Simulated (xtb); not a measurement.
# Geometry relaxation of C₃H₉Al (part 1 of 2)

C₃H₉Al, SMILES [CH3][Al]([CH3])[CH3], computed with GFN2-xTB (xtb 6.7.1 later snapshot).

The geometry comes from this level: GFN2-xTB.

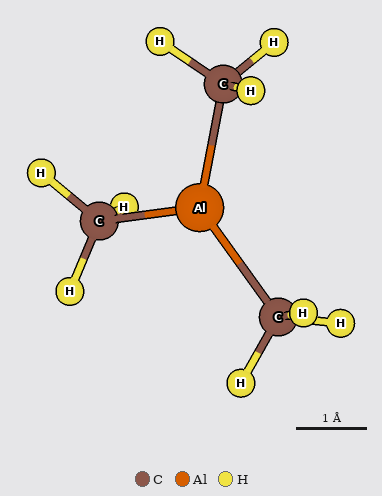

Fig. 1: The structure as given in the input (ball-and-stick view, seen at a tilt). Sticks mark near contacts. Bond lengths as drawn: Al–C 2.00 Å and C–H 1.09 to 1.10 Å.

### The input (start.xyz)
```
13
C3H9Al
C     -0.51458     1.73546    -0.83445
Al     0.01376    -0.00220    -0.00775
C      1.23459    -0.02591     1.57031
C     -0.71131    -1.71082    -0.74066
H      0.26030     2.50206    -0.72617
H     -1.42087     2.15480    -0.38552
H     -0.72284     1.64021    -1.90561
H      1.93913     0.81259     1.56466
H      1.82994    -0.94368     1.62637
H      0.69112     0.04141     2.51897
H     -0.91174    -1.64842    -1.81577
H     -1.65915    -2.00150    -0.27294
H     -0.02835    -2.55400    -0.59143
```

Launched with:
```bash
xtb start.xyz -o vtight > run.log 2> xtb.err
```

### Output
```
* xtb version 6.7.1
   ID    Z sym.   atoms
    1    6 C      1, 3, 4
    2   13 Al     2
    3    1 H      5-13

           -------------------------------------------------
          |                Calculation Setup                |
           -------------------------------------------------

          program call               : xtb start.xyz -o vtight
          coordinate file            : start.xyz
          omp threads                :                     1

           -------------------------------------------------
          |                 G F N 2 - x T B                 |
           -------------------------------------------------

      * Hamiltonian:
        H0-scaling (s, p, d)           1.850000    2.230000    2.230000
        zeta-weighting                 0.500000
      * Dispersion:
        s8                             2.700000
        a1                             0.520000
        a2                             5.000000
        s9                             5.000000
      * Repulsion:
        kExp                           1.500000    1.000000
        rExp                           1.000000
      * Coulomb:
        alpha                          2.000000
        third order                    shell-resolved
        anisotropic                    true
        a3                             3.000000
        a5                             4.000000
        cn-shift                       1.200000
        cn-exp                         4.000000
        max-rad                        5.000000

          ...................................................
          :                      SETUP                      :
          :.................................................:
          :  # basis functions                  31          :
          :  # atomic orbitals                  30          :
          :  # shells                           18          :
          :  # electrons                        24          :
          :  max. iterations                   250          :
          :  Hamiltonian                  GFN2-xTB          :
          :  restarted?                      false          :
          :  GBSA solvation                  false          :
          :  PC potential                    false          :
          :  electronic temp.          300.0000000     K    :
          :  accuracy                    1.0000000          :
          :  -> integral cutoff          0.2500000E+02      :
          :  -> integral neglect         0.1000000E-07      :
          :  -> SCF convergence          0.1000000E-05 Eh   :
          :  -> wf. convergence          0.1000000E-03 e    :
          :  Broyden damping             0.4000000          :
          :  net charge                          0          :
          :  unpaired electrons                  0          :
          ...................................................

 iter      E             dE          RMSdq      gap      omega  full diag
   1    -12.1804404 -0.121804E+02  0.121E+01    4.50       0.0  T
   2    -12.2000398 -0.195994E-01  0.752E+00    4.52       1.0  T
   3    -12.1994455  0.594283E-03  0.104E+00    4.33       1.0  T
   4    -12.2028187 -0.337322E-02  0.518E-01    4.74       1.0  T
   5    -12.2057253 -0.290654E-02  0.429E-01    4.58       1.0  T
   6    -12.2056635  0.617530E-04  0.908E-02    4.55       1.0  T
   7    -12.2057139 -0.503863E-04  0.457E-02    4.60       1.0  T
   8    -12.2057326 -0.186356E-04  0.267E-02    4.59       1.0  T
   9    -12.2057423 -0.979094E-05  0.464E-03    4.58       6.0  T
  10    -12.2057425 -0.127077E-06  0.142E-03    4.58      19.5  T
  11    -12.2057425 -0.158146E-07  0.148E-04    4.58     187.2  T
  12    -12.2057425 -0.840874E-10  0.487E-05    4.58     569.7  T

   *** convergence criteria satisfied after 12 iterations ***

         #    Occupation            Energy/Eh            Energy/eV
      -------------------------------------------------------------
         1        2.0000           -0.5624113             -15.3040
       ...           ...                  ...                  ...
         6        2.0000           -0.4480898             -12.1931
         7        2.0000           -0.4470746             -12.1655
         8        2.0000           -0.4469442             -12.1620
         9        2.0000           -0.4440529             -12.0833
        10        2.0000           -0.4403130             -11.9815
        11        2.0000           -0.3617227              -9.8430
        12        2.0000           -0.3615824              -9.8392 (HOMO)
        13                         -0.1931973              -5.2572 (LUMO)
        14                         -0.1529373              -4.1616
        15                         -0.0604204              -1.6441
        16                         -0.0598016              -1.6273
        17                         -0.0042894              -0.1167
       ...                                ...                  ...
        30                          0.7355112              20.0143
      -------------------------------------------------------------
                  HL-Gap            0.1683851 Eh            4.5820 eV
             Fermi-level           -0.2773899 Eh           -7.5482 eV

 SCC (total)                   0 d,  0 h,  0 min,  0.004 sec
 SCC setup                      ...        0 min,  0.000 sec (  1.445%)
 Dispersion                     ...        0 min,  0.000 sec (  1.303%)
 classical contributions        ...        0 min,  0.000 sec (  0.179%)
 integral evaluation            ...        0 min,  0.001 sec ( 12.541%)
 iterations                     ...        0 min,  0.002 sec ( 57.295%)
 molecular gradient             ...        0 min,  0.001 sec ( 25.669%)
 printout                       ...        0 min,  0.000 sec (  1.326%)

         :::::::::::::::::::::::::::::::::::::::::::::::::::::
         ::                     SUMMARY                     ::
         :::::::::::::::::::::::::::::::::::::::::::::::::::::
         :: total energy             -12.031032168455 Eh    ::
         :: gradient norm              0.000993644746 Eh/a0 ::
         :: HOMO-LUMO gap              4.581991789948 eV    ::
         ::.................................................::
         :: SCC energy               -12.205721639574 Eh    ::
         :: -> isotropic ES            0.030030978966 Eh    ::
         :: -> anisotropic ES          0.004178498755 Eh    ::
         :: -> anisotropic XC          0.000617047327 Eh    ::
         :: -> dispersion             -0.005050912654 Eh    ::
         :: repulsion energy           0.174689471119 Eh    ::
         :: add. restraining           0.000000000000 Eh    ::
         :: total charge              -0.000000000000 e     ::
         :::::::::::::::::::::::::::::::::::::::::::::::::::::

      -----------------------------------------------------------
     |                   =====================                   |
     |                        A N C O P T                        |
     |                   =====================                   |
     |               Approximate Normal Coordinate               |
     |                Rational Function Optimizer                |
      -----------------------------------------------------------

          ...................................................
          :                      SETUP                      :
          :.................................................:
          :   optimization level         verytight          :
          :   max. optcycles                   260          :
          :   ANC micro-cycles                  20          :
          :   degrees of freedom                33          :
          :.................................................:
          :   RF solver                   davidson          :
          :   write xtbopt.log                true          :
          :   linear?                        false          :
          :   energy convergence         0.1000000E-06 Eh   :
          :   grad. convergence          0.2000000E-03 Eh/α :
          :   maximum RF displ.          1.0000000          :
          :   Hlow (freq-cutoff)         0.1000000E-01      :
          :   Hmax (freq-cutoff)         5.0000000          :
          :   S6 in model hess.         20.0000000          :
          ...................................................

generating ANC from exact Hessian ...
Using Lindh-Hessian (1995)
 Shifting diagonal of input Hessian by    8.0607158396276621E-003
 Lowest  eigenvalues of input Hessian
    0.000000    0.000000    0.000000    0.000000    0.000000    0.000000
    0.010000    0.010003    0.010164    0.010167    0.010177    0.010396
    0.031088    0.031144    0.031172    0.032128    0.032155    0.035255
 Highest eigenvalues
    1.022365    1.024343    1.025904    1.032415    1.036892    1.037291

........................................................................
.............................. CYCLE    1 ..............................
........................................................................

 iter      E             dE          RMSdq      gap      omega  full diag
   1    -12.2057425 -0.122057E+02  0.240E-05    4.58       0.0  T
   2    -12.2057425 -0.516387E-11  0.346E-05    4.58     802.6  T
   3    -12.2057425 -0.137135E-11  0.227E-05    4.58    1221.3  T
     SCC iter.                  ...        0 min,  0.001 sec
     gradient                   ...        0 min,  0.001 sec
 * total energy  :   -12.0310322 Eh     change       -0.2872369E-10 Eh
   gradient norm :     0.0009936 Eh/α   predicted     0.0000000E+00 (-100.00%)
   displ. norm   :     0.0147877 α      lambda       -0.2447390E-05
   maximum displ.:     0.0128778 α      in ANC's #6, #1, #8, ...

........................................................................
.............................. CYCLE    2 ..............................
........................................................................

 iter      E             dE          RMSdq      gap      omega  full diag
   1    -12.2058814 -0.122059E+02  0.306E-02    4.58       0.0  T
   2    -12.2058819 -0.580945E-06  0.173E-02    4.58       1.6  T
   3    -12.2058819  0.115671E-07  0.841E-03    4.58       3.3  T
   4    -12.2058819  0.194529E-08  0.583E-03    4.58       4.8  T
   5    -12.2058820 -0.421751E-07  0.709E-04    4.58      39.1  T
   6    -12.2058820 -0.270179E-09  0.194E-04    4.58     142.7  T
     SCC iter.                  ...        0 min,  0.001 sec
     gradient                   ...        0 min,  0.001 sec
 * total energy  :   -12.0310335 Eh     change       -0.1381287E-05 Eh
   gradient norm :     0.0003763 Eh/α   predicted    -0.1221763E-05 ( -11.55%)
   displ. norm   :     0.0106960 α      lambda       -0.1747811E-05
   maximum displ.:     0.0075396 α      in ANC's #13, #1, #2, ...

........................................................................
.............................. CYCLE    3 ..............................
........................................................................

 iter      E             dE          RMSdq      gap      omega  full diag
   1    -12.2059618 -0.122060E+02  0.347E-02    4.58       0.0  T
   2    -12.2059633 -0.147980E-05  0.139E-02    4.58       2.0  T
   3    -12.2059633 -0.229857E-07  0.790E-03    4.58       3.5  T
   4    -12.2059633  0.222026E-07  0.334E-03    4.58       8.3  T
   5    -12.2059633 -0.269449E-07  0.478E-04    4.58      58.0  T
   6    -12.2059633 -0.604068E-10  0.206E-04    4.58     134.8  T
     SCC iter.                  ...        0 min,  0.001 sec
     gradient                   ...        0 min,  0.001 sec
 * total energy  :   -12.0310330 Eh     change        0.5215594E-06 Eh
   gradient norm :     0.0008493 Eh/α   predicted    -0.8754810E-06 (-267.86%)
   displ. norm   :     0.0049353 α      lambda       -0.1766899E-05
   maximum displ.:     0.0030647 α      in ANC's #13, #6, #8, ...

........................................................................
.............................. CYCLE    4 ..............................
........................................................................

 iter      E             dE          RMSdq      gap      omega  full diag
   1    -12.2058780 -0.122059E+02  0.194E-02    4.58       0.0  T
   2    -12.2058785 -0.468982E-06  0.891E-03    4.58       3.1  T
   3    -12.2058785 -0.647676E-08  0.439E-03    4.58       6.3  T
   4    -12.2058785  0.728208E-08  0.416E-03    4.58       6.7  T
   5    -12.2058785 -0.166763E-07  0.652E-04    4.58      42.5  T
   6    -12.2058785 -0.196831E-09  0.390E-04    4.58      71.2  T
     SCC iter.                  ...        0 min,  0.001 sec
     gradient                   ...        0 min,  0.001 sec
 * total energy  :   -12.0310344 Eh     change       -0.1365799E-05 Eh
   gradient norm :     0.0001162 Eh/α   predicted    -0.8826975E-06 ( -35.37%)
   displ. norm   :     0.0034206 α      lambda       -0.7458858E-07
   maximum displ.:     0.0023799 α      in ANC's #1, #6, #2, ...

........................................................................
.............................. CYCLE    5 ..............................
........................................................................

 iter      E             dE          RMSdq      gap      omega  full diag
   1    -12.2058756 -0.122059E+02  0.485E-03    4.58       0.0  T
   2    -12.2058756 -0.456441E-08  0.368E-03    4.58       7.5  T
   3    -12.2058756  0.113369E-08  0.791E-04    4.58      35.1  T
   4    -12.2058756 -0.535190E-09  0.116E-03    4.58      23.9  T
   5    -12.2058756 -0.113512E-08  0.200E-04    4.58     139.0  T
     SCC iter.                  ...        0 min,  0.001 sec
     gradient                   ...        0 min,  0.001 sec
 * total energy  :   -12.0310345 Eh     change       -0.7701813E-07 Eh
   gradient norm :     0.0000331 Eh/α   predicted    -0.3819779E-07 ( -50.40%)
   displ. norm   :     0.0042981 α      lambda       -0.4563016E-07
   maximum displ.:     0.0027547 α      in ANC's #1, #2, #6, ...

   *** GEOMETRY OPTIMIZATION CONVERGED AFTER 5 ITERATIONS ***

------------------------------------------------------------------------
 total energy gain   :        -0.0000023 Eh       -0.0014 kcal/mol
 total RMSD          :         0.0067882 a0        0.0036 Å
 total power (kW/mol):        -0.0012091 (step)   -0.3990 (real)
------------------------------------------------------------------------

 ANCopt (total)                0 d,  0 h,  0 min,  0.015 sec
 optimizer setup                ...        0 min,  0.000 sec (  0.374%)
 model hessian                  ...        0 min,  0.001 sec (  4.491%)
 ANC generation                 ...        0 min,  0.000 sec (  1.335%)
 coordinate transformation      ...        0 min,  0.000 sec (  0.240%)
 single point calculation       ...        0 min,  0.013 sec ( 83.814%)
 optimization log               ...        0 min,  0.000 sec (  2.046%)
 hessian update                 ...        0 min,  0.000 sec (  0.182%)
 rational function              ...        0 min,  0.000 sec (  2.172%)

================
 final structure:
================
```

The xtb run behind this (13 atoms in its input) took 0.04 s of wall time on one thread of Arm Neoverse V2. The host was shared, so the time is rough.
